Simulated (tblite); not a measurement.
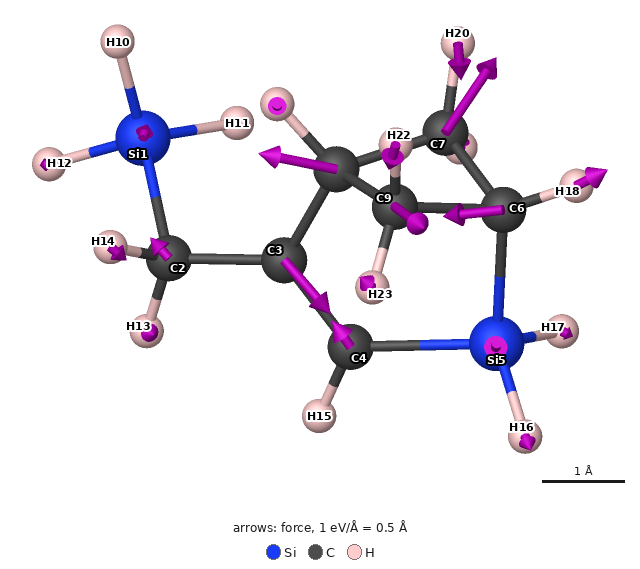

Starting geometry of C₇H₁₄Si₂ with the computed forces as purple arrows. A ball-and-stick model, seen at a tilt.

All numbers below come from tblite 0.8.0, GFN2-xTB geometry optimisation, gas phase. 

Q: Is this structure relaxed? If not, where do the atoms go?

A: It isn't relaxed: the largest force vector, on a C atom, is 2.56 eV/Å. The final displacements have little in common with the starting forces (cosine between the two patterns 0.09). The atom that moves furthest after the best rigid fit is an H atom (1.04 Å). By element the largest moves are H 1.04 Å, Si 0.26 Å, C 0.23 Å. Among the contacts that change: C–C 1.490 → 1.539 Å, C–H 1.128 → 1.090 Å, C–H 1.056 → 1.089 Å, H–Si 1.442 → 1.469 Å. Bond angles that change, for instance: C–Si–H 105.2° → 112.7°, C–C–C 123.3° → 116.6°, C–C–H 109.9° → 116.5°. Among other motions, torsion angles change about C–Si by about 25°. The energy falls by 10.5 kcal/mol in 95 geometry steps. The run took 3.2 s on 1 thread of Intel(R) Xeon(R) Processor @ 2.50GHz, on a shared host.
